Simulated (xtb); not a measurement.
# C4H5S− (SMILES [S-]C1C=CC1): GFN1-xTB

Aim: the vertical singlet–triplet gap of C4H5S− at GFN1-xTB, from 2 runs. 

Program for the calculation: xtb 6.7.1.

3 further runs of the same task are left out: 3 set aside as unsound or not needed.

## Step 1: The molecule

The species is C4H5S− (10 atoms), meant as a singlet with charge -1. SMILES: `[S-]C1C=CC1`. The coordinates come from a GFN2-xTB relaxation.

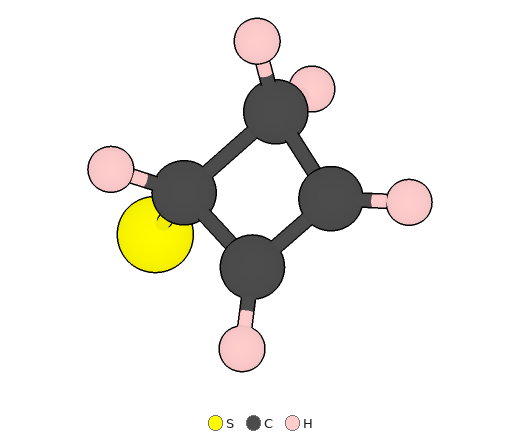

Viewed from a chosen angle; sulfur yellow, carbon dark grey, hydrogen pink.

## Step 2: Energy and forces at GFN1-xTB

coord

```
$coord
     -3.580842033553      0.111304868740      2.844585838138  s
     -0.578936495540      0.835240049823      1.439347697344  c
      1.166754703866     -1.386170804197      1.164146881814  c
      1.209254644409     -1.279061127453     -1.348395178965  c
     -0.489117812837      0.986550420622     -1.513802906654  c
      0.251220191008      2.489525196582      2.383114718504  h
      1.936950380480     -2.675285274633      2.544006000755  h
      2.055209441359     -2.428127994793     -2.814123453009  h
     -2.320262427599      0.641750991923     -2.392015328551  h
      0.349769408407      2.704292570646     -2.306902063898  h
$end
```

Command:

```
$ xtb --json --grad -c -1 --gfn 1 -P 1 -- coord > out.txt
```

Output:

```text
* xtb version 6.7.1
[...]
          :  # basis functions                  36          :
[...]
          :  # electrons                        28          :
[...]
          :  Hamiltonian                  GFN1-xTB          :
[...]
          :  net charge                         -1          :
          :  unpaired electrons                  0          :
[...]
   *** convergence criteria satisfied after 10 iterations ***
[...]
         ::                     SUMMARY                     ::
         :::::::::::::::::::::::::::::::::::::::::::::::::::::
         :: total energy             -14.958802754564 Eh    ::
         :: gradient norm              0.021516576380 Eh/a0 ::
         :: HOMO-LUMO gap              1.398277813397 eV    ::
         ::.................................................::
         :: SCC energy               -15.134376121128 Eh    ::
         :: -> electrostatic           0.152270099445 Eh    ::
         :: repulsion energy           0.179203325824 Eh    ::
         :: dispersion energy         -0.003629959260 Eh    ::
         :: halogen bond corr.         0.000000000000 Eh    ::
         :: add. restraining           0.000000000000 Eh    ::
         :: total charge              -1.000000000000 e     ::
         :::::::::::::::::::::::::::::::::::::::::::::::::::::
[...]
        14        2.0000           -0.0991341              -2.6976 (HOMO)
        15                         -0.0477483              -1.2993 (LUMO)
[...]
     #   Z sym  total        # sym  WBO       # sym  WBO       # sym  WBO
 ---------------------------------------------------------------------------
     1  16 s    1.242 --     2 c    0.976
     2   6 c    3.965 --     3 c    1.017     1 s    0.976     6 h    0.974
                             5 c    0.959
     3   6 c    3.978 --     4 c    1.869     2 c    1.017     7 h    0.975
     4   6 c    3.979 --     3 c    1.869     5 c    1.020     8 h    0.975
     5   6 c    3.985 --     4 c    1.020    10 h    0.974     9 h    0.970
                             2 c    0.959
     6   1 h    1.039 --     2 c    0.974
     7   1 h    1.015 --     3 c    0.975
     8   1 h    1.005 --     4 c    0.975
     9   1 h    1.056 --     5 c    0.970
    10   1 h    1.015 --     5 c    0.974
 ---------------------------------------------------------------------------
[...]
          | TOTAL ENERGY              -14.958802754564 Eh   |
          | GRADIENT NORM               0.021516576380 Eh/α |
          | HOMO-LUMO GAP               1.398277813397 eV   |
           -------------------------------------------------
[...]
```

Standard error:

```text
normal termination of xtb
```

It took 0.029 s on 1 thread of Intel Xeon Platinum 8488C (Sapphire Rapids), shared host.

## Step 3: The triplet, same level

start.xyz

```xyz
10

S     -1.894900     0.058900     1.505290
C     -0.306360     0.441990     0.761670
C      0.617420    -0.733530     0.616040
C      0.639910    -0.676850    -0.713540
C     -0.258830     0.522060    -0.801070
H      0.132940     1.317400     1.261090
H      1.024990    -1.415700     1.346230
H      1.087570    -1.284910    -1.489170
H     -1.227830     0.339600    -1.265800
H      0.185090     1.431050    -1.220760
```

Command:

```
$ xtb start.xyz --json --gfn 1 -c -1 --uhf 2 --grad --parallel 1 > out.txt
```

Output:

```text
* xtb version 6.7.1
[...]
          :  # basis functions                  36          :
[...]
          :  # electrons                        28          :
[...]
          :  Hamiltonian                  GFN1-xTB          :
[...]
          :  net charge                         -1          :
          :  unpaired electrons                  2          :
[...]
   *** convergence criteria satisfied after 14 iterations ***
[...]
         ::                     SUMMARY                     ::
         :::::::::::::::::::::::::::::::::::::::::::::::::::::
         :: total energy             -14.836813960450 Eh    ::
         :: gradient norm              0.197976093650 Eh/a0 ::
         :: HOMO-LUMO gap              1.721499160178 eV    ::
         ::.................................................::
         :: SCC energy               -15.012387327019 Eh    ::
         :: -> electrostatic           0.119431015189 Eh    ::
         :: repulsion energy           0.179203325829 Eh    ::
         :: dispersion energy         -0.003629959260 Eh    ::
         :: halogen bond corr.         0.000000000000 Eh    ::
         :: add. restraining           0.000000000000 Eh    ::
         :: total charge              -1.000000000000 e     ::
         :::::::::::::::::::::::::::::::::::::::::::::::::::::
[...]
        15        1.0000            0.0077519               0.2109 (HOMO)
        16                          0.0710158               1.9324 (LUMO)
[...]
     #   Z sym  total        # sym  WBO       # sym  WBO       # sym  WBO
 ---------------------------------------------------------------------------
     1  16 S    1.351 --     2 C    0.987     3 C    0.175     4 C    0.100
     2   6 C    3.963 --     3 C    0.997     1 S    0.987     6 H    0.971
                             5 C    0.963
     3   6 C    3.571 --     4 C    1.373     2 C    0.997     7 H    0.976
                             1 S    0.175
     4   6 C    3.532 --     3 C    1.373     5 C    1.009     8 H    0.974
                             1 S    0.100
     5   6 C    3.972 --     4 C    1.009     9 H    0.975    10 H    0.969
                             2 C    0.963
     6   1 H    1.033 --     2 C    0.971
     7   1 H    1.003 --     3 C    0.976
     8   1 H    1.000 --     4 C    0.974
     9   1 H    1.033 --     5 C    0.975
[...]
          | TOTAL ENERGY              -14.836813960450 Eh   |
          | GRADIENT NORM               0.197976093650 Eh/α |
          | HOMO-LUMO GAP               1.721499160178 eV   |
           -------------------------------------------------
[...]
```

Standard error:

```text
normal termination of xtb
```

Wall time 0.033 s (1 thread of Intel Xeon Platinum 8488C (Sapphire Rapids), shared host).

## Step 4: Results

Level: GFN1-xTB.

| quantity | value |
| --- | --- |
| singlet: total energy | -14.95880 Eh |
| singlet: HOMO energy | -2.70 eV |
| singlet: LUMO energy | -1.30 eV |
| singlet: HOMO–LUMO gap | 1.40 eV |
| singlet: dispersion energy | -9.53 kJ/mol |
| singlet: largest force on an atom | 0.597 eV/Å |
| triplet: total energy | -14.83681 Eh |
| triplet: HOMO energy (partly filled) | 0.21 eV |
| triplet: LUMO energy | 1.93 eV |
| triplet: dispersion energy | -9.53 kJ/mol |
| triplet: largest force on an atom | 7.259 eV/Å |
| vertical energy of the triplet above the singlet | 3.319 eV |

The method runs without spin polarisation, so open shells lack the exchange term that lowers high spin: such gaps come out too high and can have the wrong sign. The largest force (singlet) is 0.60 eV/Å: the shape isn't a stationary point for this species at this level. At this shape the triplet lies 3.32 eV (77 kcal/mol) above the singlet. Mulliken charges (triplet) run from -0.35 on S1 to +0.08 on C2. The HOMO (triplet) lies at positive energy, 0.21 eV: the electron is unbound at this level or held by a compact basis; values depend on the basis.
